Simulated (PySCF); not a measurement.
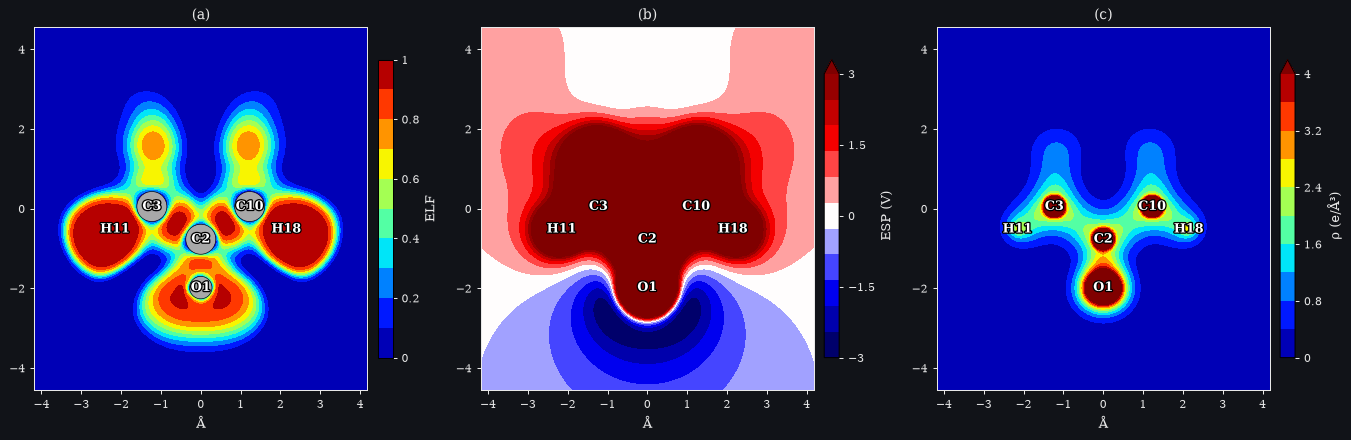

The picture shows: C$_{9}$H$_{8}$O. (a) ELF; (b) electrostatic potential; (c) total electron density on the plane of atoms O1, C2 and C10. Grey discs cover the atomic cores in the ELF map.

Geometry: GFN2-xTB.

Method: PBE0/pcSseg-1, SCF density, in a dimethylsulfoxide solvent model, non-relativistic (PySCF).

```yaml
atoms:
  - { symbol: O, position_ang: [-2.2829, -1.7770, -0.2677] }
  - { symbol: C, position_ang: [-1.3287, -1.0343, -0.1557] }
  - { symbol: C, position_ang: [-0.4371, -0.6689, -1.2754] }
  - { symbol: C, position_ang: [0.0424, 0.7610, -1.3071] }
  - { symbol: C, position_ang: [-0.1992, 1.6070, -0.2249] }
  - { symbol: C, position_ang: [-0.4372, 1.0270, 1.0212] }
  - { symbol: C, position_ang: [0.5522, -0.2974, 1.3767] }
  - { symbol: C, position_ang: [1.4655, -0.6213, 0.3732] }
  - { symbol: C, position_ang: [1.0325, -0.5643, -0.9513] }
  - { symbol: C, position_ang: [-0.9302, -0.3956, 1.1152] }
  - { symbol: H, position_ang: [-0.6988, -1.1194, -2.2252] }
  - { symbol: H, position_ang: [0.2576, 1.1869, -2.2762] }
  - { symbol: H, position_ang: [0.0078, 2.6616, -0.3028] }
  - { symbol: H, position_ang: [-0.5993, 1.6621, 1.8798] }
  - { symbol: H, position_ang: [0.8720, -0.3072, 2.4085] }
  - { symbol: H, position_ang: [2.5164, -0.6965, 0.5987] }
  - { symbol: H, position_ang: [1.7291, -0.7830, -1.7474] }
  - { symbol: H, position_ang: [-1.5621, -0.6407, 1.9603] }
```

Describe what can be read from this map.

Answer. The plane passes through O, C and H nuclei. C–O (1.21 Å): ρ at the midpoint is about 3.2 e/Å³; the ELF peaks at about 0.85 between the atoms: a multiple bond. C–H (1.08 Å): ρ is about 2 e/Å³ halfway; the ELF climbs to about 1 towards the hydrogen, as it does in any bond to H; a covalent bond by its length. C–C (1.48 Å): ρ is about 1.8 e/Å³ halfway; the ELF peaks at about 0.95 between the atoms; localised, covalent bonding. The ELF also peaks beside O1, away from the bonds: lone-pair regions. Outside the dense part of the molecule the potential is most negative (−3.0 V) near O1.

Time and hardware: the PBE0/pcSseg-1 NMR shielding run behind this (18 atoms in its input) took 81 s of wall time on one thread of Arm Neoverse N1, with a peak memory of 1.1 GiB. The host was shared, so the time is rough.
